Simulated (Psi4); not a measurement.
**MP2/def2-TZVPP run of H3NO (hydroxylamine)**

What is the vertical singlet–triplet gap of H3NO (hydroxylamine) at MP2/def2-TZVPP? 

The results are computed with Psi4 1.11.

2 further runs of the same task are left out: 2 set aside as unsound or not needed. Runs told in other sessions of the task aren't counted.

**1. The structure to begin with**

The species is H3NO (5 atoms), meant as a singlet with charge 0. As SMILES, `NO`. The coordinates come from a PBE0-D4/def2-TZVP relaxation. This is one conformer, not always the lowest.

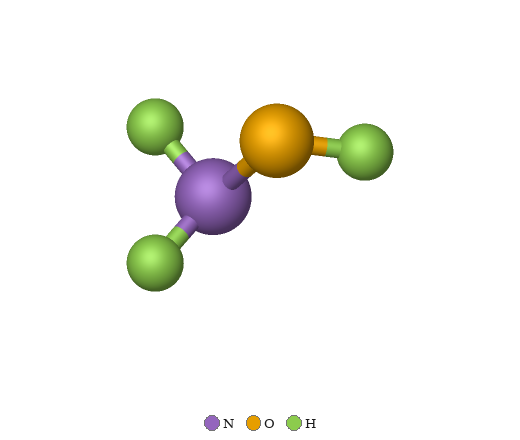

Viewed from a chosen angle; nitrogen purple, oxygen amber, hydrogen green.

**2. A single-point energy at MP2/def2-TZVPP**

job.py

```python
import psi4

psi4.set_memory('2200 MB')
psi4.set_num_threads(1)
psi4.set_output_file('output.dat', False)

m = psi4.geometry("""
N     -0.165120    -0.361290    -0.321170
O      0.364460     0.666040     0.508060
H     -0.162690    -1.190020     0.266770
H     -1.141650    -0.109840    -0.446210
H      1.105010     0.995100    -0.007440
units angstrom
symmetry c1
""")

options = {'basis': 'def2-TZVPP', 'puream': True, 'e_convergence': 1e-09, 'd_convergence': 1e-08, 'scf_type': 'pk', 'num_frozen_docc': 2, 'mp2_type': 'conv'}
psi4.set_options(options)

E = psi4.energy("mp2", molecule=m)
print('E =', round(E, 9))
```

Command:

```
$ python job.py
```

output.dat:

```text
[...]
  Running in c1 symmetry.
[...]
  Nuclear repulsion =   39.593666393662183
[...]
  Multiplicity = 1
[...]
  Nalpha       = 9
  Nbeta        = 9
[...]
    Number of basis functions: 104
[...]
   @RHF iter   1:  -130.98533537918078   -6.39197e-01   3.55392e-03 ADIIS/DIIS
[...]
   @RHF iter  11:  -131.04905921225725   -3.06954e-12   2.89453e-09 DIIS
[...]
    Orbital Energies [Eh]
    ---------------------
    Doubly Occupied:
       1A    -20.582502     2A    -15.602576     3A     -1.399153
       4A     -1.077771     5A     -0.690304     6A     -0.677218
       7A     -0.621317     8A     -0.481077     9A     -0.425741
[...]
  @RHF Final Energy:  -131.04905921225725
   => Energetics <=
    Nuclear Repulsion Energy =             39.5936663936621827
    One-Electron Energy =                -258.1701351660692580
    Two-Electron Energy =                  87.5274095601498345
    Total Energy =                       -131.0490592122572480
[...]
 Multipole Moments:
 ------------------------------------------------------------------------------------
     Multipole            Electronic (a.u.)      Nuclear  (a.u.)        Total (a.u.)
 ------------------------------------------------------------------------------------
 L = 1.  Multiply by 2.5417464519 to convert [e a0] to [Debye]
 Dipole X            :          0.3467322           -0.4672831           -0.1205510
 Dipole Y            :          0.5349632           -0.7320415           -0.1970783
 Dipole Z            :          0.3338599           -0.4650567           -0.1311968
 Magnitude           :                                                    0.2656784
[...]
	SCS-MP2 Total Energy (a.u.)        :  -131.50927317718700
	SOS-MP2 Total Energy (a.u.)        :  -131.47189212683557
	SCSN-MP2 Total Energy (a.u.)       :  -131.24643115811278
[...]
	SOS-PI-MP2 Total Energy (a.u.)     :  -131.54236427926529
[...]
	MP2 Total Energy (a.u.)            :  -131.51356312546011
[...]
```

The script printed:

```text
E = -131.513563125
```

Wall time 5.1 s (1 thread of Intel Xeon 6975P-C (Granite Rapids), shared host); peak memory 0.66 GiB.

**3. The triplet at the same level**

job.py

```python
import psi4

psi4.set_memory('2200 MB')
psi4.set_num_threads(1)
psi4.core.set_output_file('run.log', False)

geom = psi4.geometry("""
0 3
N     -0.165120    -0.361290    -0.321170
O      0.364460     0.666040     0.508060
H     -0.162690    -1.190020     0.266770
H     -1.141650    -0.109840    -0.446210
H      1.105010     0.995100    -0.007440
symmetry c1
no_reorient
no_com
""")

psi4.set_options({
    'basis': 'def2-TZVPP',
    'reference': 'uhf',
    'puream': True,
    'e_convergence': 1e-09,
    'd_convergence': 1e-08,
    'scf_type': 'pk',
    'num_frozen_docc': 2,
    'mp2_type': 'conv',
    'maxiter': 100,
})

e_tot, wfn = psi4.energy('mp2', return_wfn=True)
print(f'total energy {e_tot:.8f} hartree = {e_tot * 27.211386:.5f} eV')
for k, v in sorted(psi4.core.scalar_variables().items()):
    print(f'{k:45s} {v:18.10f}')
```

Command:

```
$ python job.py
```

run.log:

```text
[...]
  Running in c1 symmetry.
[...]
  Nuclear repulsion =   39.593666393662190
[...]
  Multiplicity = 3
[...]
  Nalpha       = 10
  Nbeta        = 8
[...]
    Number of basis functions: 104
[...]
   @UHF iter   1:  -130.71212858369864   -3.65990e-01   4.05922e-03 DIIS/ADIIS
[...]
   @UHF iter  22:  -130.80579151251359   -2.39311e-11   9.49969e-09 DIIS
[...]
   @S^2 Observed:                2.021096886E+00
[...]
    Orbital Energies [Eh]
    ---------------------
    Alpha Occupied:
       1A    -20.552737     2A    -15.687431     3A     -1.454289
       4A     -1.173975     5A     -0.752945     6A     -0.731004
       7A     -0.711208     8A     -0.561479     9A     -0.491137
      10A     -0.151172
    Alpha Virtual:
      11A      0.110662    12A      0.179781    13A      0.197977
      14A      0.404912    15A      0.431233    16A      0.431857
      17A      0.528194    18A      0.556153    19A      0.570651
      20A      0.603741    21A      0.624784    22A      0.673541
      23A      0.722315    24A      0.779491    25A      0.822632
[...]
  @UHF Final Energy:  -130.80579151251359
   => Energetics <=
    Nuclear Repulsion Energy =             39.5936663936621898
    One-Electron Energy =                -257.6507077636038048
    Two-Electron Energy =                  87.2512498574280073
    Total Energy =                       -130.8057915125135935
  UHF NO Occupations:
  HONO-2 :    8  A 1.9962033
  HONO-1 :    9  A 1.0000000
  HONO-0 :   10  A 1.0000000
  LUNO+0 :   11  A 0.0037967
  LUNO+1 :   12  A 0.0022937
[...]
 Multipole Moments:
 ------------------------------------------------------------------------------------
     Multipole            Electronic (a.u.)      Nuclear  (a.u.)        Total (a.u.)
 ------------------------------------------------------------------------------------
 L = 1.  Multiply by 2.5417464519 to convert [e a0] to [Debye]
 Dipole X            :         -3.4562186            2.9489365           -0.5072821
 Dipole Y            :         -5.4566472            4.7139785           -0.7426687
 Dipole Z            :         -3.5066975            3.0791386           -0.4275589
 Magnitude           :                                                    0.9958406
[...]
	SCS-MP2 Total Energy (a.u.)        :  -131.24351383582814
	SOS-MP2 Total Energy (a.u.)        :  -131.23764044737797
	SCSN-MP2 Total Energy (a.u.)       :  -131.01220010938295
[...]
	SOS-PI-MP2 Total Energy (a.u.)     :  -131.27085959621371
[...]
	MP2 Total Energy (a.u.)            :  -131.25526061272839
[...]
```

Standard output:

```text
total energy -131.25526061 hartree = -3571.63756 eV
CURRENT CORRELATION ENERGY                         -0.4494691002
CURRENT ENERGY                                   -131.2552606127
CURRENT REFERENCE ENERGY                         -130.8057915125
DD SOLVATION ENERGY                                 0.0000000000
HF KINETIC ENERGY                                 131.5209750044
HF POTENTIAL ENERGY                              -262.3267665170
HF TOTAL ENERGY                                  -130.8057915125
HF VIRIAL RATIO                                     1.9945622096
MP2 CORRELATION ENERGY                             -0.4494691002
MP2 DOUBLES ENERGY                                 -0.4494691002
MP2 OPPOSITE-SPIN CORRELATION ENERGY               -0.3321914884
MP2 SAME-SPIN CORRELATION ENERGY                   -0.1172776119
MP2 SINGLES ENERGY                                  0.0000000000
MP2 TOTAL ENERGY                                 -131.2552606127
NUCLEAR REPULSION ENERGY                           39.5936663937
ONE-ELECTRON ENERGY                              -257.6507077636
PCM POLARIZATION ENERGY                             0.0000000000
PE ENERGY                                           0.0000000000
SCF ITERATION ENERGY                             -130.8057915125
SCF ITERATIONS                                     22.0000000000
SCF TOTAL ENERGY                                 -130.8057915125
SCS(N)-MP2 CORRELATION ENERGY                      -0.2064085969
SCS(N)-MP2 TOTAL ENERGY                          -131.0122001094
SCS-MP2 CORRELATION ENERGY                         -0.4377223233
SCS-MP2 TOTAL ENERGY                             -131.2435138358
SCS-MP2-VDW CORRELATION ENERGY                     -0.4838439110
SCS-MP2-VDW TOTAL ENERGY                         -131.2896354235
SOS-MP2 CORRELATION ENERGY                         -0.4318489349
SOS-MP2 TOTAL ENERGY                             -131.2376404474
SOS-PI-MP2 CORRELATION ENERGY                      -0.4650680837
SOS-PI-MP2 TOTAL ENERGY                          -131.2708595962
TWO-ELECTRON ENERGY                                87.2512498574
```

Wall time 6.6 s (1 thread of Intel Xeon 6975P-C (Granite Rapids), shared host); peak memory 0.66 GiB.

**4. Summary of results**

At MP2/def2-TZVPP, 2 core orbitals frozen:

| quantity | value |
| --- | --- |
| singlet: total energy | -131.51356 Eh |
| singlet: HOMO energy (Hartree–Fock orbitals) | -11.58 eV |
| singlet: LUMO energy (Hartree–Fock orbitals) | 3.65 eV |
| singlet: HOMO–LUMO gap (Hartree–Fock orbitals) | 15.24 eV |
| singlet: correlation energy (2 core orbitals frozen) | -464.5 mEh |
| triplet: total energy | -131.25526 Eh |
| triplet: HOMO energy (Hartree–Fock orbitals) (highest over α and β) | -4.11 eV |
| triplet: LUMO energy (Hartree–Fock orbitals) (lowest over α and β) | 1.17 eV |
| triplet: correlation energy (2 core orbitals frozen) | -449.5 mEh |
| triplet: ⟨S²⟩ of the reference determinant | 2.021 |
| vertical energy of the triplet above the singlet | 7.029 eV |

In words: At this shape the triplet lies 7.03 eV (678 kJ/mol) above the singlet.
